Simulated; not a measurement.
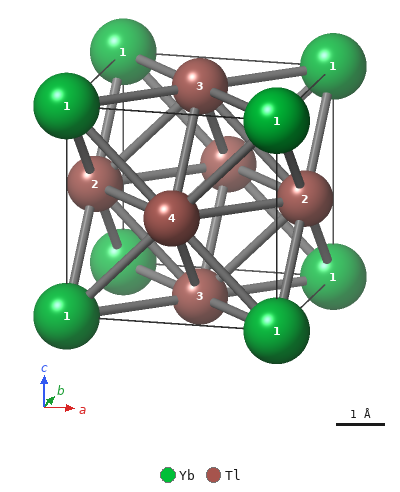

Fig. 1: The input geometry (ball-and-stick view of the cell of the calculation, seen slightly off an axis; atoms are numbered from 1 in the order of the input). An atom can appear more than once, as a periodic image.

# YbTl3: single-point calculation

- system: YbTl3 (4 atoms in the cell)
- method: DFT, PBEsol, plane waves, PAW, Ueff = 6 eV on Yb f

The structure was built on a prototype by a generator; it need not be a known phase. The run did not end well. Figures and captions count atoms from 1; the log counts them from 0 in places.

### Input file
```yaml
crystal:
  lattice:
    - [4.6130004011, 0.0, 0.0]
    - [0.0, 4.6130004011, 0.0]
    - [0.0, 0.0, 4.6130004011]
  atoms:
    - { symbol: Yb, position: [0.0, 0.0, 0.0] }
    - { symbol: Tl, position: [0.0, 0.5, 0.5] }
    - { symbol: Tl, position: [0.5, 0.5, 0.0] }
    - { symbol: Tl, position: [0.5, 0.0, 0.5] }
basis:
  ecutwfc: 420
  ecutrho_ratio: 4
kpoints:
  mp_grid: { grid: [8, 8, 8] }
hamiltonian:
  xc: pbesol
  hubbard: { sites: [{ species: Yb, l: f, u_eff: 6.0 }], double_counting: fll }
scf:
  occupations: { method: gaussian, width: 0.05 }
  lower_state_search: full
output:
  forces: true
  stress: true
```

Run as:
```bash
dft run input.yaml --threads 4 --pin off --max-ram 9216MiB --backend cpu --events-out ev --progress --plain --runs-dir out
```

### Log
```
Yb: projections on atomic orbitals take those of the free atom [Kr 4d10] 4f14 5s2 5p6 5d0 6s2, of charge +0.00 (hamiltonian.pseudopotentials.projection_atoms); the dataset's partial waves leave at most 1.5e-4 of an orbital's norm unspanned inside its sphere
Tl: projections on atomic orbitals take those of the free atom [Xe 4f14] 5d10 6s2 6p1, of charge +0.00 (hamiltonian.pseudopotentials.projection_atoms); the dataset's partial waves leave at most 3.0e-5 of an orbital's norm unspanned inside its sphere
the run goes by scf.lower_state_search full: where its kind and settings allow, a search for a lower-energy state can add stability tests and further SCF calculations, which can take many times as long as the SCF (see the manual's entry of the key); standard usually adds fewer, off none
Engine: dft, aarch64-unknown-linux-gnu
Pseudopotentials: kind: paw
Pseudopotential: Yb, paw, valence charge 24, recommended cutoff 420 eV (normal), Yb.paw
Pseudopotential: Tl, paw, valence charge 13, recommended cutoff 420 eV (normal), Tl.paw
Functional definition: PBEsol
  exchange = pbesol_x
  correlation = pbesol_c
Crystal: 4 atoms, lattice volume = 98.164 Å³
Basis set: ecut = 420 eV, 1935 PW (Γ), exchange–correlation on 64×64×64 points (8 copies of the dense FFT grid, shifted against one another)
Bands: 38, of which v1, the nominal top of the filled ones, is band 32 counted from 1 (31 counted from 0)
Symmetry: 48 space group operations
Space group: Pm-3m (ITA 221), of the structure as read, at distance tolerance 4.6e-5 Å
k-points: 35 of 512
Non-local potential: Yb, projectors of the file, l = 0: 3, l = 1: 2, l = 2: 2, l = 3: 3
Non-local potential: Tl, projectors of the file, l = 0: 2, l = 1: 2, l = 2: 2, l = 3: 1
PAW form: soft (Blöchl's): semilocal exchange-correlation on the pseudo side does not see the compensation charge
PAW frozen core: Yb, regenerated for the run's functional, and the local potential with it (the file was generated under x = pbe(κ = 0.804, μ = 0.2195149727645171), c = pbe(β = 0.06672455060314922))
PAW frozen core: Tl, regenerated for the run's functional, and the local potential with it (the file was generated under x = pbe(κ = 0.804, μ = 0.2195149727645171), c = pbe(β = 0.06672455060314922))
PAW one-centre angular grid: Yb, 590 points (default); XC on 64 Gauss nodes
PAW one-centre angular grid: Tl, 590 points (default); XC on 64 Gauss nodes
Initial density: superposition of atomic densities (chi_scale 0.1, normalization cell)
Initial wavefunctions: pseudopotential atomic-orbital guess
Functional: x = pbesol(κ = 0.804, μ = 0.12345679012345678), c = pbesol(β = 0.046)
iter 1 solved again at ethr=2.97e-3 eV; its pass at ethr=3.10e-3 eV (dr2=1.87e0 eV) is discarded
SCF iter   1: F=—  HF=-47564.694755 eV  |F-HF|=—  |Δ(HF+E_count)|=         —  Δρ=3.67e-2  dr2=1.87e0  ethr=2.97e-3  ⟨swp⟩=1.0  Hψ=6935  notcnv=0
preconditioner: auto → Resta (q_TF=auto, 2.534 Å⁻¹)  ε∞=6.9  [insulator: Δε(μ)=0.121 eV  Ē_g=12.078 eV  σ=0.050 eV  W_gap=0.67  n_scr=26 (ndim 8)  ℏωp=29.3 eV  f_vac=0.000  D(μ)=1.22/eV (n_scr^D=6)  ε∞_Penn≈6.9]
SCF iter   2: F=—  HF=-47564.425239 eV  |F-HF|=—  |Δ(HF+E_count)|=   2.70e-1  Δρ=2.13e-2  dr2=3.47e-1  ethr=2.97e-3  ⟨swp⟩=3.7  Hψ=2940  notcnv=0
preconditioner: auto → Kerker (q_TF=auto, 2.534 Å⁻¹)  [metal: Δε(μ)=0.094 eV  Ē_g=11.903 eV  σ=0.050 eV  W_gap=0.50  n_scr=26 (ndim 8)  ℏωp=29.3 eV  f_vac=0.000  D(μ)=1.98/eV (n_scr^D=6)]
SCF iter   3: F=—  HF=-47564.276266 eV  |F-HF|=—  |Δ(HF+E_count)|=   1.49e-1  Δρ=1.82e-2  dr2=4.13e-1  ethr=5.51e-4  ⟨swp⟩=3.1  Hψ=3336  notcnv=0  defer=62
SCF iter   4: F=—  HF=-47564.195934 eV  |F-HF|=—  |Δ(HF+E_count)|=   8.03e-2  Δρ=9.01e-3  dr2=1.09e-1  ethr=5.51e-4  ⟨swp⟩=2.9  Hψ=2149  notcnv=0  defer=63
SCF iter   5: F=—  HF=-47564.170444 eV  |F-HF|=—  |Δ(HF+E_count)|=   2.55e-2  Δρ=1.44e-3  dr2=3.63e-3  ethr=1.73e-4  ⟨swp⟩=3.3  Hψ=2665  notcnv=0  defer=63
SCF iter   6: F=—  HF=-47564.169720 eV  |F-HF|=—  |Δ(HF+E_count)|=   7.24e-4  Δρ=5.89e-4  dr2=6.66e-4  ethr=5.76e-6  ⟨swp⟩=2.0  Hψ=2680  notcnv=0  defer=62
SCF iter   7: F=—  HF=-47564.169611 eV  |F-HF|=—  |Δ(HF+E_count)|=   1.09e-4  Δρ=1.52e-4  dr2=5.07e-5  ethr=1.06e-6  ⟨swp⟩=2.1  Hψ=1837  notcnv=0  defer=62
SCF iter   8: F=—  HF=-47564.169607 eV  |F-HF|=—  |Δ(HF+E_count)|=   3.97e-6  Δρ=6.37e-5  dr2=5.23e-6  ethr=8.04e-8  ⟨swp⟩=2.0  Hψ=2372  notcnv=0  defer=62
SCF iter   9: F=—  HF=-47564.169605 eV  |F-HF|=—  |Δ(HF+E_count)|=   1.70e-6  Δρ=1.29e-5  dr2=3.18e-7  ethr=8.31e-9  ⟨swp⟩=2.0  Hψ=2351  notcnv=0  defer=62
SCF iter  10: F=-47564.169605 eV  HF=-47564.169605 eV  |F-HF|=6.38e-9  |Δ(HF+E_count)|=   6.31e-8  Δρ=3.44e-6  dr2=1.24e-8  ethr=1.59e-10  ⟨swp⟩=11.2  Hψ=7817  notcnv=0
SCF 1 converged in 10 iterations: F = -47564.169605 eV  dr2 = 1.24e-8
  greatest PAW one-centre occupation: 0.996 electrons in one spin orbital (limit 2), on the Yb atom at site 0 (counted from 0), in its partial waves of l = 0
Symmetry: 1 space group operations
k-points: 260 of 512 (time reversal used)
Initial density: read from a saved state, or passed on in memory by an earlier SCF of this step, an earlier step, the calling program or the single point that the run made first
iter 1 solved again at ethr=2.98e-8 eV; its pass at ethr=3.10e-3 eV (dr2=1.88e-5 eV) is discarded
SCF iter   1: F=—  HF=-47564.169605 eV  |F-HF|=—  |Δ(HF+E_count)|=         —  Δρ=3.52e-6  dr2=1.32e-8  ethr=2.98e-8  ⟨swp⟩=4.9  Hψ=80691  notcnv=0
preconditioner: auto → Kerker (q_TF=auto, 2.534 Å⁻¹)  [metal: Δε(μ)=0.047 eV  Ē_g=12.276 eV  σ=0.050 eV  W_gap=0.44  n_scr=26 (ndim 8)  ℏωp=29.3 eV  f_vac=0.000  D(μ)=1.79/eV (n_scr^D=6)]
SCF iter   2: F=-47564.169605 eV  HF=-47564.169605 eV  |F-HF|=9.47e-9  |Δ(HF+E_count)|=   1.24e-8  Δρ=2.88e-6  dr2=9.56e-9  ethr=2.09e-11  ⟨swp⟩=4.7  Hψ=36898  notcnv=0
SCF 2 converged in 2 iterations: F = -47564.169605 eV  dr2 = 9.56e-9
Step cancelled. What follows is not a result of the run: it is the report of the last solve that finished, which converged after 2 SCF iterations.
Free energy (F): -47564.169605 eV
Harris-Foulkes:  -47564.169605 eV  (|F-HF|=9.47e-9)
Internal energy: -47564.167374 eV  (E = F + TS)
E sigma→0 (E₀):  -47564.168489 eV
Entropy (-TS):   -0.002231 eV (-0.558 meV/atom)
Fermi energy:    13.326835 eV
--- Per-component energies (eV) ---
  E_band       = 183.686779
  E_kinetic    = 1363.603234
  E_local      = -8458.119314  (includes V_loc(G=0)·N_el)
  E_nonlocal   = 1521.709196
  E_hartree    = 3576.552740
  E_xc         = -850.311459
  E_vxc        = -632.549332  (∫ρ·V_xc dr)
  E_hubbard    = 0.198490  (on-site DFT+U / exact-exchange correction)
  E_vhub       = -41.403423  (the Hubbard potential's part of the band-sum identity)
  E_paw        = -37299.231526  (= ΣΔE_a)
  E_vpaw       = -722.652925  (= ΣTr[D̂ρ^β])
  E_aug_tail   = 0.000103  (compensation charges beyond the density's cutoff)
  E_ewald      = -7419.812827
  E_core_change = 1.243989  (= ΣΔE_core)
  E_smearing   = -0.002231  (= −TS)
  E_closure    = -0.000000  (closes the sum)
  Σ components = -47564.169605   (vs F -47564.169605, Δ=0.00e0)
End of that report.
Error: SIGTERM received: cancelled by the caller after 8 completed passes of a stability check
```

### What the run reported

- outcome: stopped at the time limit
- space group (tolerance 0.01 Å): Pm-3m (221)
- hardware: 4 threads of Arm Neoverse V1, 24 GiB of memory available, shared host
- wall time: 70 s (CPU time 4.5 min)
- peak memory: 1.5 GiB

### What went wrong

Settings chosen away from the usual ones: scf.lower_state_search = "full", hamiltonian.hubbard = {"sites": [{"species": "Yb", "l": "f", "u_eff": 6.0}], "double_counting": "fll"}. The run was cut off by its time limit, so the output is incomplete. Warnings of the run: cancelled by the caller after 8 completed passes of a stability check.
